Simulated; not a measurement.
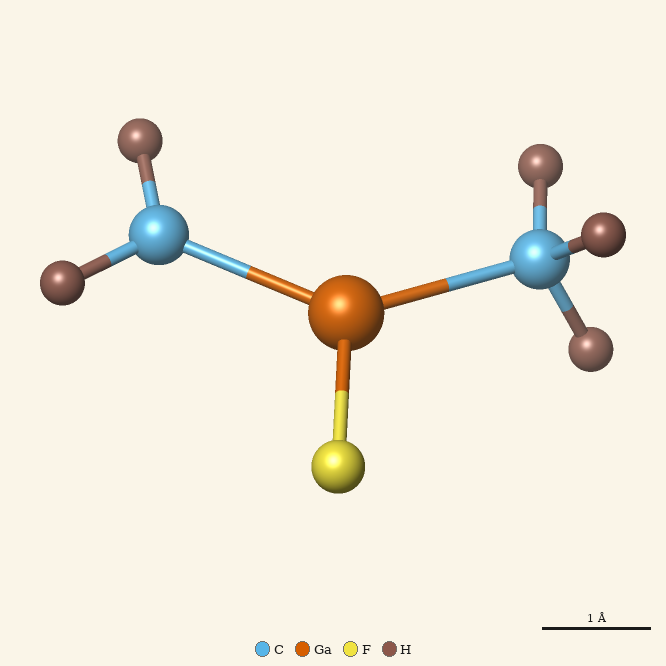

The picture shows the input geometry.

Input:

```yaml
crystal:
  periodic: [false, false, false]
  atoms:
    - {symbol: C, position_ang: [-1.145911, 1.625748, -0.048996]}
    - {symbol: Ga, position_ang: [-0.469060, -0.161372, 0.179024]}
    - {symbol: C, position_ang: [1.261022, -0.999770, -0.137827]}
    - {symbol: F, position_ang: [-1.701209, -1.262167, 0.816004]}
    - {symbol: H, position_ang: [-0.551936, 2.452607, -0.427680]}
    - {symbol: H, position_ang: [-2.171549, 1.884417, 0.197508]}
    - {symbol: H, position_ang: [1.139342, -1.841620, -0.822544]}
    - {symbol: H, position_ang: [1.652524, -1.395023, 0.801996]}
    - {symbol: H, position_ang: [1.986766, -0.302810, -0.557475]}
basis:
  gaussian: {orbitals: def2-SVP}
magnetization: {spin_polarized: false, initial_magnetization: 1}
hamiltonian: {xc: {name: revPBE}, dispersion: d4}
md: {timestep: 0.5 fs, n_steps: 50, ensemble: nve, temperature: 500, initial_velocities: maxwell_boltzmann, seed: 951}
```

It was started with:

```sh
dft run in.yaml --threads 4 --pin off --events-out ev --progress --plain --max-ram 10444MiB
```

Result (its end):

```
mean field -57234.14875297 eV, -2103.3161719724 hartree, gradient 1.4e-5 eV, S^2 0.750000; 2 other end points of the search recorded, 0 dependent functions left out
the calculation of the forces begins
reference -57234.14880157 eV, -2103.3161737583 hartree; 29, 28 occupied and 70, 71 virtual orbitals, 1109 factors
md step    50: t =    25.00 fs  T =   378.1 K  F+E_penalty+E_count = -57234.56481761 eV  E_kin = 0.342113 eV  conserved = -57234.22270461 eV  (50 SCF iters, 3 dispersion substeps)
Total energy: -57234.56486621 eV, -2103.3314638517 hartree
Atom 0 at    -0.994559     1.715985    -0.112680 Å, force     1.239358    -1.012694    -0.308734 eV/Å
Atom 1 at    -0.505234    -0.164220     0.213421 Å, force     0.100553    -0.016431    -0.127771 eV/Å
Atom 2 at     1.285913    -0.918547    -0.202437 Å, force    -0.581049     0.411667     1.506190 eV/Å
Atom 3 at    -1.707292    -1.383515     0.803712 Å, force     0.225141     0.480326    -0.105156 eV/Å
Atom 4 at    -0.290118     2.339283    -0.700251 Å, force    -0.051462     0.001573     0.172940 eV/Å
Atom 5 at    -1.971927     2.119305    -0.002242 Å, force    -1.377273     0.657260     0.254266 eV/Å
Atom 6 at     1.140623    -1.865828    -0.681450 Å, force    -0.047324    -1.124895    -0.674187 eV/Å
Atom 7 at     1.814974    -1.107698     0.759737 Å, force    -0.018752     0.028476    -0.123301 eV/Å
Atom 8 at     1.878336    -0.246430    -0.802813 Å, force     0.510808     0.574718    -0.594247 eV/Å
Dipole moment:     0.319399     0.367422    -0.182694 e Å
```

The calculation finished and met its thresholds.

Cost: a run of the calculation behind this (9 atoms in its input) took 70 s of wall time on 4 threads of Arm Neoverse V1. The host was shared with other jobs. The program was a development build.
